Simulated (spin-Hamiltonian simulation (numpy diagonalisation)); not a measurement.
# Powder EPR of a spin-3/2 vacancy at 9.4 GHz

A spin Hamiltonian for a vacancy with spin 3/2, solved numerically at 9.4 GHz and averaged over a powder, gives this EPR spectrum. It is a simulation with set parameters, not a fit to a sample.

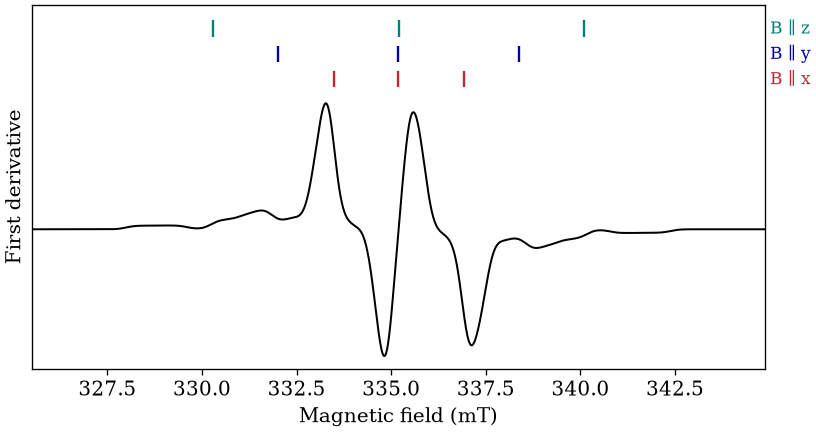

| parameter | value |
| --- | --- |
| electron spin S | 3/2 |
| g along x, y, z | 2.0036, 2.0036, 2.0036 |
| D, E (MHz) | 68.7, 6.87 |
| A(¹³C) along x, y, z (MHz) | 56.9, 56.9, 84.5 |
| isotopes | enriched in ¹³C |
| neighbouring atoms | 1 × Al, 7.32 MHz (isotropic) and a dipolar part of 0.110 MHz to ²⁷Al |
| microwave frequency (GHz) | 9.4 |
| line width, peak to peak (mT) | 0.4 |

The marks above the curve show where single crystallites absorb with the field along the named axis, hyperfine splitting left out, without the splitting by neighbouring nuclei. The ¹³C nucleus (spin 1/2) splits each transition into 2 lines up to 3.0 mT apart.
